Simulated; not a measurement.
# Where in k electrons pass: Pd(111) with the stacking steps - - - -

Electrons pass Pd(111) with the stacking steps - - - - along the stacking direction (PBE). Each point is one wave vector in the plane, which is kept on the way through; one spin is counted, at the Fermi level. The mesh has 18 × 18 points. The atoms stand where they were built, without relaxation.

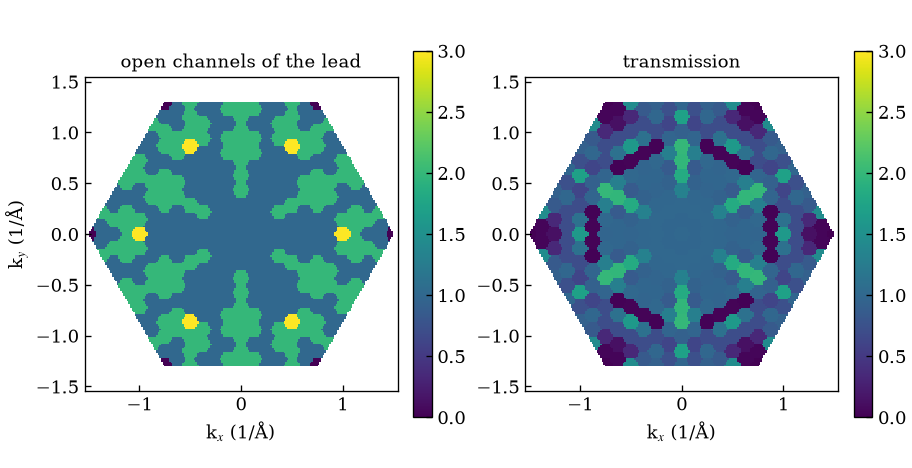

Averaged over the zone the lead offers 1.43 channels a cell and 0.87 passes, 61 %.

Unless a measurement is named, the values are calculated.

Run time: 44 s on 4 threads of Intel Xeon Platinum 8581C at 2.30GHz (Emerald Rapids), shared host (SCF and transmission, PBE, Pd, 17 atoms, k-mesh 10×10×1, cutoff 420 eV).
